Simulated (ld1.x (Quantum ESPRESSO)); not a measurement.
# Cadmium: generating and testing a PAW potential, part 2 of 2

Aim: build the potential from the settings below, then test how well it stands in for the atom: other configurations, scattering, ghost states and the plane-wave cutoff that it needs.

ld1.x (Quantum ESPRESSO) 7.5; LDA (PW92), scalar-relativistic. Step numbers count through all parts.

**3. Configuration tests**

Cd.test.in reads:

```
 &input
   title='Cd', zed=48., rel=1, dft='PW', iswitch=2,
   config='[Kr] 4d10 5s2 5p0'
 /
 &test
   file_pseudo='Cd.UPF', nconf=10,
   configts(1)='4s2 4p6 4d10 5s2 5p0',
   configts(2)='4s2 4p6 4d10 5s1 5p0',
   configts(3)='4s2 4p6 4d10 5s0 5p0',
   configts(4)='4s2 4p6 4d9 5s0 5p0',
   configts(5)='4s2 4p6 4d9 5s2 5p1',
   configts(6)='4s2 4p6 4d9 5s2 5p0',
   configts(7)='4s1 4p6 4d10 5s2 5p0',
   configts(8)='4s2 4p6 4d10 5s0 5p2',
   configts(9)='4s2 4p6 4d10 5s1 5p0', lsdts(9)=1,
   configts(10)='4s2 4p6 4d9 5s0 5p0', lsdts(10)=1
 /
```

Run with:

```bash
$ ld1.x < Cd.test.in > Cd.test.out
```

Cd.test.out, the pseudopotential blocks:

```text
     ---------------------- Testing the pseudopotential ----------------------

     Cd
     scalar relativistic calculation

     atomic number is 48.00   valence charge is 20.00
     dft =SLA  PW   NOGX NOGC   lsd =0 sic =0 latt =0  beta=0.20 tr2=1.0E-14
     mesh =1239 r(mesh) =  99.86297 xmin = -7.00 dx = 0.01250

     n l     nl             e AE (Ry)        e PS (Ry)    De AE-PS (Ry)
     1 0     4S   1( 2.00)       -7.77944       -7.77939       -0.00006
     2 1     4P   1( 6.00)       -4.92359       -4.92353       -0.00006
     3 2     4D   1(10.00)       -0.87453       -0.87448       -0.00005
     2 0     5S   1( 2.00)       -0.43769       -0.43768       -0.00001
     3 1     5P   1( 0.00)       -0.09743       -0.09743       -0.00001

     eps = 3.0E-15  iter =  6

     Etot =  -11179.222207 Ry,   -5589.611104 Ha, -152101.066704 eV
     Etotps =  -595.936476 Ry,    -297.968238 Ha,   -8108.128815 eV

     Ekin =     447.980235 Ry,     223.990118 Ha,    6095.081609 eV
     Encl =   -1036.750253 Ry,    -518.375127 Ha,  -14105.705792 eV
     Ehrt =     291.240781 Ry,     145.620390 Ha,    3962.532686 eV
     Ecxc =    -298.407239 Ry,    -149.203619 Ha,   -4060.037318 eV
     (Ecc =     -22.800924 Ry,     -11.400462 Ha,    -310.222378 eV)

     ---------------------- End of pseudopotential test ----------------------

     ---------------------- Testing the pseudopotential ----------------------

     Cd
     scalar relativistic calculation

     atomic number is 48.00   valence charge is 20.00
     dft =SLA  PW   NOGX NOGC   lsd =0 sic =0 latt =0  beta=0.20 tr2=1.0E-14
     mesh =1239 r(mesh) =  99.86297 xmin = -7.00 dx = 0.01250

     n l     nl             e AE (Ry)        e PS (Ry)    De AE-PS (Ry)
     1 0     4S   1( 2.00)       -8.43466       -8.43423       -0.00043
     2 1     4P   1( 6.00)       -5.57972       -5.57964       -0.00009
     3 2     4D   1(10.00)       -1.52490       -1.52486       -0.00004
     2 0     5S   1( 1.00)       -0.98867       -0.98856       -0.00011
     3 1     5P   1( 0.00)       -0.55934       -0.55937        0.00003

     eps = 6.0E-15  iter = 16

     Etot =  -11178.515017 Ry,   -5589.257509 Ha, -152091.444897 eV
     Etotps =  -595.229225 Ry,    -297.614612 Ha,   -8098.506168 eV
     dEtot_ae =       0.707190 Ry
     dEtot_ps =       0.707251 Ry,   Delta E=      -0.000062 Ry

     Ekin =     447.406897 Ry,     223.703448 Ha,    6087.280936 eV
     Encl =   -1023.209138 Ry,    -511.604569 Ha,  -13921.469534 eV
     Ehrt =     278.535321 Ry,     139.267660 Ha,    3789.666097 eV
     Ecxc =    -297.962304 Ry,    -148.981152 Ha,   -4053.983667 eV
     (Ecc =     -22.800924 Ry,     -11.400462 Ha,    -310.222378 eV)

     ---------------------- End of pseudopotential test ----------------------

     ---------------------- Testing the pseudopotential ----------------------

     Cd
     scalar relativistic calculation

     atomic number is 48.00   valence charge is 20.00
     dft =SLA  PW   NOGX NOGC   lsd =0 sic =0 latt =0  beta=0.20 tr2=1.0E-14
     mesh =1239 r(mesh) =  99.86297 xmin = -7.00 dx = 0.01250

     n l     nl             e AE (Ry)        e PS (Ry)    De AE-PS (Ry)
     1 0     4S   1( 2.00)       -9.17699       -9.17604       -0.00095
     2 1     4P   1( 6.00)       -6.32260       -6.32225       -0.00035
     3 2     4D   1(10.00)       -2.25716       -2.25699       -0.00017
     2 0     5S   1( 0.00)       -1.59135       -1.59120       -0.00016
     3 1     5P   1( 0.00)       -1.08191       -1.08196        0.00004

     eps = 5.1E-15  iter = 13

     Etot =  -11177.227755 Ry,   -5588.613878 Ha, -152073.930805 eV
     Etotps =  -593.941909 Ry,    -296.970954 Ha,   -8080.991341 eV
     dEtot_ae =       1.994452 Ry
     dEtot_ps =       1.994568 Ry,   Delta E=      -0.000116 Ry

     Ekin =     446.269048 Ry,     223.134524 Ha,    6071.799713 eV
     Encl =   -1007.563282 Ry,    -503.781641 Ha,  -13708.596815 eV
     Ehrt =     264.830688 Ry,     132.415344 Ha,    3603.205072 eV
     Ecxc =    -297.478363 Ry,    -148.739181 Ha,   -4047.399311 eV
     (Ecc =     -22.800924 Ry,     -11.400462 Ha,    -310.222378 eV)

     ---------------------- End of pseudopotential test ----------------------

     ---------------------- Testing the pseudopotential ----------------------

     Cd
     scalar relativistic calculation

     atomic number is 48.00   valence charge is 20.00
     dft =SLA  PW   NOGX NOGC   lsd =0 sic =0 latt =0  beta=0.20 tr2=1.0E-14
     mesh =1239 r(mesh) =  99.86297 xmin = -7.00 dx = 0.01250

     n l     nl             e AE (Ry)        e PS (Ry)    De AE-PS (Ry)
     1 0     4S   1( 2.00)      -10.39467      -10.39328       -0.00139
     2 1     4P   1( 6.00)       -7.52294       -7.52239       -0.00055
     3 2     4D   1( 9.00)       -3.38539       -3.38498       -0.00040
     2 0     5S   1( 0.00)       -2.39472       -2.39435       -0.00037
     3 1     5P   1( 0.00)       -1.78761       -1.78758       -0.00003

     eps = 5.4E-15  iter = 14

     Etot =  -11174.415625 Ry,   -5587.207812 Ha, -152035.669818 eV
     Etotps =  -591.129687 Ry,    -295.564844 Ha,   -8042.729123 eV
     dEtot_ae =       4.806582 Ry
     dEtot_ps =       4.806789 Ry,   Delta E=      -0.000206 Ry

     Ekin =     443.193299 Ry,     221.596649 Ha,    6029.952015 eV
     Encl =    -982.200571 Ry,    -491.100285 Ha,  -13363.519549 eV
     Ehrt =     244.114018 Ry,     122.057009 Ha,    3321.340417 eV
     Ecxc =    -296.236434 Ry,    -148.118217 Ha,   -4030.502007 eV
     (Ecc =     -22.800924 Ry,     -11.400462 Ha,    -310.222378 eV)

     ---------------------- End of pseudopotential test ----------------------

     ---------------------- Testing the pseudopotential ----------------------

     Cd
     scalar relativistic calculation

     atomic number is 48.00   valence charge is 20.00
     dft =SLA  PW   NOGX NOGC   lsd =0 sic =0 latt =0  beta=0.20 tr2=1.0E-14
     mesh =1239 r(mesh) =  99.86297 xmin = -7.00 dx = 0.01250

     n l     nl             e AE (Ry)        e PS (Ry)    De AE-PS (Ry)
     1 0     4S   1( 2.00)       -8.25481       -8.25485        0.00004
     2 1     4P   1( 6.00)       -5.38473       -5.38470       -0.00003
     3 2     4D   1( 9.00)       -1.27583       -1.27575       -0.00008
     2 0     5S   1( 2.00)       -0.60699       -0.60699        0.00000
     3 1     5P   1( 1.00)       -0.19840       -0.19839       -0.00001

     eps = 6.3E-15  iter = 17

     Etot =  -11178.295875 Ry,   -5589.147938 Ha, -152088.463318 eV
     Etotps =  -595.010128 Ry,    -297.505064 Ha,   -8095.525203 eV
     dEtot_ae =       0.926332 Ry
     dEtot_ps =       0.926348 Ry,   Delta E=      -0.000017 Ry

     Ekin =     446.845837 Ry,     223.422919 Ha,    6079.647332 eV
     Encl =   -1027.244514 Ry,    -513.622257 Ha,  -13976.373620 eV
     Ehrt =     283.111555 Ry,     141.555778 Ha,    3851.928944 eV
     Ecxc =    -297.723006 Ry,    -148.861503 Ha,   -4050.727858 eV
     (Ecc =     -22.800924 Ry,     -11.400462 Ha,    -310.222378 eV)

     ---------------------- End of pseudopotential test ----------------------

     ---------------------- Testing the pseudopotential ----------------------

     Cd
     scalar relativistic calculation

     atomic number is 48.00   valence charge is 20.00
     dft =SLA  PW   NOGX NOGC   lsd =0 sic =0 latt =0  beta=0.20 tr2=1.0E-14
     mesh =1239 r(mesh) =  99.86297 xmin = -7.00 dx = 0.01250

     n l     nl             e AE (Ry)        e PS (Ry)    De AE-PS (Ry)
     1 0     4S   1( 2.00)       -8.80025       -8.80051        0.00026
     2 1     4P   1( 6.00)       -5.93037       -5.93027       -0.00010
     3 2     4D   1( 9.00)       -1.81938       -1.81925       -0.00012
     2 0     5S   1( 2.00)       -1.09880       -1.09890        0.00010
     3 1     5P   1( 0.00)       -0.63185       -0.63177       -0.00008

     eps = 8.6E-16  iter = 21

     Etot =  -11177.888230 Ry,   -5588.944115 Ha, -152082.917018 eV
     Etotps =  -594.602419 Ry,    -297.301209 Ha,   -8089.978036 eV
     dEtot_ae =       1.333977 Ry
     dEtot_ps =       1.334058 Ry,   Delta E=      -0.000080 Ry

     Ekin =     446.375864 Ry,     223.187932 Ha,    6073.253023 eV
     Encl =   -1016.170961 Ry,    -508.085481 Ha,  -13825.710261 eV
     Ehrt =     272.556212 Ry,     136.278106 Ha,    3708.316178 eV
     Ecxc =    -297.363533 Ry,    -148.681767 Ha,   -4045.836976 eV
     (Ecc =     -22.800924 Ry,     -11.400462 Ha,    -310.222378 eV)

     ---------------------- End of pseudopotential test ----------------------

     ---------------------- Testing the pseudopotential ----------------------

     Cd
     scalar relativistic calculation

     atomic number is 48.00   valence charge is 20.00
     dft =SLA  PW   NOGX NOGC   lsd =0 sic =0 latt =0  beta=0.20 tr2=1.0E-14
     mesh =1239 r(mesh) =  99.86297 xmin = -7.00 dx = 0.01250

     n l     nl             e AE (Ry)        e PS (Ry)    De AE-PS (Ry)
     1 0     4S   1( 1.00)       -8.93353       -8.93250       -0.00102
     2 1     4P   1( 6.00)       -6.04843       -6.04868        0.00025
     3 2     4D   1(10.00)       -1.89975       -1.89990        0.00015
     2 0     5S   1( 2.00)       -1.10731       -1.10681       -0.00050
     3 1     5P   1( 0.00)       -0.63518       -0.63541        0.00023

     eps = 5.8E-15  iter = 18

     Etot =  -11170.883642 Ry,   -5585.441821 Ha, -151987.614744 eV
     Etotps =  -587.595247 Ry,    -293.797624 Ha,   -7994.640617 eV
     dEtot_ae =       8.338565 Ry
     dEtot_ps =       8.341229 Ry,   Delta E=      -0.002663 Ry

     Ekin =     438.172103 Ry,     219.086051 Ha,    5961.635162 eV
     Encl =    -999.582988 Ry,    -499.791494 Ha,  -13600.019381 eV
     Ehrt =     270.829597 Ry,     135.414799 Ha,    3684.824387 eV
     Ecxc =    -297.013959 Ry,    -148.506980 Ha,   -4041.080784 eV
     (Ecc =     -22.800924 Ry,     -11.400462 Ha,    -310.222378 eV)

     ---------------------- End of pseudopotential test ----------------------

     ---------------------- Testing the pseudopotential ----------------------

     Cd
     scalar relativistic calculation

     atomic number is 48.00   valence charge is 20.00
     dft =SLA  PW   NOGX NOGC   lsd =0 sic =0 latt =0  beta=0.20 tr2=1.0E-14
     mesh =1239 r(mesh) =  99.86297 xmin = -7.00 dx = 0.01250

     n l     nl             e AE (Ry)        e PS (Ry)    De AE-PS (Ry)
     1 0     4S   1( 2.00)       -8.04329       -8.04223       -0.00106
     2 1     4P   1( 6.00)       -5.18797       -5.18757       -0.00040
     3 2     4D   1(10.00)       -1.13022       -1.13003       -0.00019
     2 0     5S   1( 0.00)       -0.60429       -0.60413       -0.00016
     3 1     5P   1( 2.00)       -0.21632       -0.21633        0.00001

     eps = 1.3E-15  iter = 17

     Etot =  -11178.493681 Ry,   -5589.246840 Ha, -152091.154595 eV
     Etotps =  -595.208131 Ry,    -297.604066 Ha,   -8098.219181 eV
     dEtot_ae =       0.728527 Ry
     dEtot_ps =       0.728345 Ry,   Delta E=       0.000182 Ry

     Ekin =     447.563855 Ry,     223.781928 Ha,    6089.416466 eV
     Encl =   -1030.831579 Ry,    -515.415789 Ha,  -14025.178123 eV
     Ehrt =     286.206905 Ry,     143.103453 Ha,    3894.043319 eV
     Ecxc =    -298.147313 Ry,    -149.073656 Ha,   -4056.500843 eV
     (Ecc =     -22.800924 Ry,     -11.400462 Ha,    -310.222378 eV)

     ---------------------- End of pseudopotential test ----------------------

     ---------------------- Testing the pseudopotential ----------------------

     Cd
     scalar relativistic calculation

     atomic number is 48.00   valence charge is 20.00
     dft =SLA  PW   NOGX NOGC   lsd =1 sic =0 latt =0  beta=0.20 tr2=1.0E-14
     mesh =1239 r(mesh) =  99.86297 xmin = -7.00 dx = 0.01250

     n l     nl             e AE (Ry)        e PS (Ry)    De AE-PS (Ry)
     1 0     4S   1( 1.00)       -8.43358       -8.43312       -0.00046
     2 1     4P   1( 3.00)       -5.57950       -5.57932       -0.00018
     3 2     4D   1( 5.00)       -1.53062       -1.53052       -0.00011
     2 0     5S   1( 1.00)       -1.01441       -1.01434       -0.00007
     3 1     5P   1( 0.00)       -0.58205       -0.58208        0.00002
     1 0     4S   2( 1.00)       -8.43082       -8.43032       -0.00051
     2 1     4P   2( 3.00)       -5.57513       -5.57510       -0.00003
     3 2     4D   2( 5.00)       -1.51420       -1.51417       -0.00003
     2 0     5S   2( 0.00)       -0.95378       -0.95358       -0.00020
     3 1     5P   2( 0.00)       -0.52721       -0.52724        0.00003

     eps = 9.5E-15  iter = 15

     Etot =  -11178.529981 Ry,   -5589.264991 Ha, -152091.648489 eV
     Etotps =  -595.244219 Ry,    -297.622110 Ha,   -8098.710178 eV
     dEtot_ae =       0.692226 Ry
     dEtot_ps =       0.692257 Ry,   Delta E=      -0.000031 Ry

     Ekin =     447.437626 Ry,     223.718813 Ha,    6087.699035 eV
     Encl =   -1023.276774 Ry,    -511.638387 Ha,  -13922.389764 eV
     Ehrt =     278.577153 Ry,     139.288577 Ha,    3790.235258 eV
     Ecxc =    -297.982225 Ry,    -148.991112 Ha,   -4054.254707 eV
     (Ecc =     -22.800924 Ry,     -11.400462 Ha,    -310.222378 eV)

     ---------------------- End of pseudopotential test ----------------------

     ---------------------- Testing the pseudopotential ----------------------

     Cd
     scalar relativistic calculation

     atomic number is 48.00   valence charge is 20.00
     dft =SLA  PW   NOGX NOGC   lsd =1 sic =0 latt =0  beta=0.20 tr2=1.0E-14
     mesh =1239 r(mesh) =  99.86297 xmin = -7.00 dx = 0.01250

     n l     nl             e AE (Ry)        e PS (Ry)    De AE-PS (Ry)
     1 0     4S   1( 1.00)      -10.42186      -10.42039       -0.00148
     2 1     4P   1( 3.00)       -7.55041       -7.54986       -0.00056
     3 2     4D   1( 5.00)       -3.41122       -3.41081       -0.00041
     2 0     5S   1( 0.00)       -2.40618       -2.40572       -0.00046
     3 1     5P   1( 0.00)       -1.79575       -1.79573       -0.00002
     1 0     4S   2( 1.00)      -10.36524      -10.36391       -0.00132
     2 1     4P   2( 3.00)       -7.49326       -7.49269       -0.00057
     3 2     4D   2( 4.00)       -3.35756       -3.35715       -0.00041
     2 0     5S   2( 0.00)       -2.38234       -2.38207       -0.00027
     3 1     5P   2( 0.00)       -1.77880       -1.77875       -0.00004

     eps = 3.8E-16  iter = 11

     Etot =  -11174.429032 Ry,   -5587.214516 Ha, -152035.852241 eV
     Etotps =  -591.143099 Ry,    -295.571550 Ha,   -8042.911602 eV
     dEtot_ae =       4.793175 Ry
     dEtot_ps =       4.793377 Ry,   Delta E=      -0.000202 Ry

     Ekin =     443.214980 Ry,     221.607490 Ha,    6030.247010 eV
     Encl =    -982.230967 Ry,    -491.115483 Ha,  -13363.933109 eV
     Ehrt =     244.124537 Ry,     122.062269 Ha,    3321.483539 eV
     Ecxc =    -296.251650 Ry,    -148.125825 Ha,   -4030.709042 eV
     (Ecc =     -22.800924 Ry,     -11.400462 Ha,    -310.222378 eV)

     ---------------------- End of pseudopotential test ----------------------
```

The tests as a table, with energies relative to 4s2 4p6 4d10 5s2 5p0. Spin-polarised rows fill open shells by Hund's rule and count from the unpolarised reference.

```tsv
valence configuration	charge	ΔE all-electron (eV)	error AE − PS (meV)
4s2 4p6 4d10 5s1 5p0	+1	9.622	-0.8
4s2 4p6 4d10 5s0 5p0	+2	27.136	-1.6
4s2 4p6 4d9 5s0 5p0	+3	65.397	-2.8
4s2 4p6 4d9 5s2 5p1	0	12.603	-0.2
4s2 4p6 4d9 5s2 5p0	+1	18.150	-1.1
4s1 4p6 4d10 5s2 5p0	+1	113.452	-36
4s2 4p6 4d10 5s0 5p2	0	9.912	+2.5
4s2 4p6 4d10 5s1 5p0 (spin-polarised)	+1	9.418	-0.4
4s2 4p6 4d9 5s0 5p0 (spin-polarised)	+3	65.214	-2.7
```

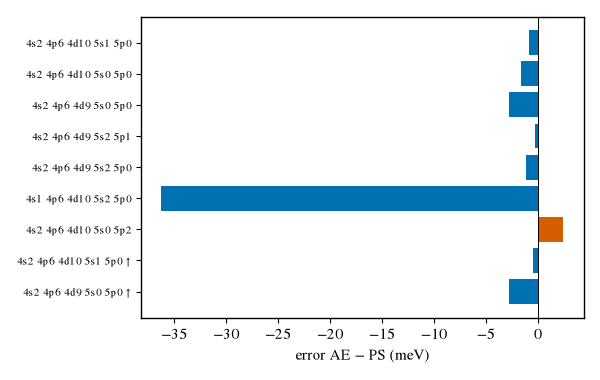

Error of the potential in each test configuration; ↑ marks spin-polarised tests.

**4. Does it scatter like the atom?**

Taken from the files of the generation run. The phase is arctan(r·u′/u) with u = r·R, unwrapped, with energies in Ry. A pole is an energy at which the radial function vanishes at the test radius. The pseudo phase is shifted by a multiple of π to meet the all-electron one at the reference energy. Levels narrower than the energy grid can be missing from the poles. Left out: p, where the overlap operator is not positive , so their phases aren't trusted. The last column is the largest difference on the grid between −1 and +1 Ry.

```tsv
channel	radius (bohr)	reference (Ry)	poles AE	poles PS	window around the reference with phases within 0.05 rad (Ry)	largest difference near zero (rad)
s	2.01	-0.44	-7.70	-7.70	the whole range	0.000
d	2.01	-0.87	-0.22	-0.22	the whole range	0.000
```

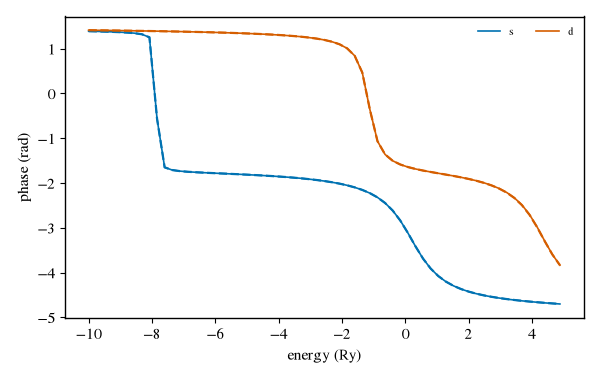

Phases by channel: all-electron solid, pseudo dashed.

**5. Cutoff and ghost test in a Bessel basis**

This step uses the generator's waves and projectors in a separate script. Basis: spherical Bessel functions vanishing at 20 bohr, q² up to the cutoff; potential fixed at the reference.

No cutoffs are read. The overlap operator is not positive in p (lowest eigenvalue -0.026), so the test is not defined there. The ghost test is not conclusive.

**6. What came out**

The summary covers parts 1 to 2.

| quantity | value |
| --- | --- |
| cutoffs | not determined |
| bound ghosts | not determined |
| largest test error (AE − PS), unpolarised tests | -36 meV, for 4s1 4p6 4d10 5s2 5p0 |
| largest phase difference near zero energy, channels read | 0.000 rad |
| lowest eigenvalue of the overlap (Bessel basis) | -0.026 (p) |

What this shows: The overlap operator is not positive definite in p, so a plane-wave run would break down once the basis is large enough. By total energies transferability is fair: the largest error is 36 meV on 113.5 eV, for 4s1 4p6 4d10 5s2 5p0. That test lies far up in energy; among those under 40 eV, nearer to bonding, the largest error is 2.5 meV. No cutoffs are read. Ghosts could not be judged. Near zero energy the phases of the channels with partial waves that could be evaluated agree within 0.001 rad.

Timing: the run behind this took 2.6 s of wall time on one thread of Intel Xeon 6975P-C. The machine was shared with other jobs, which can slow a run.
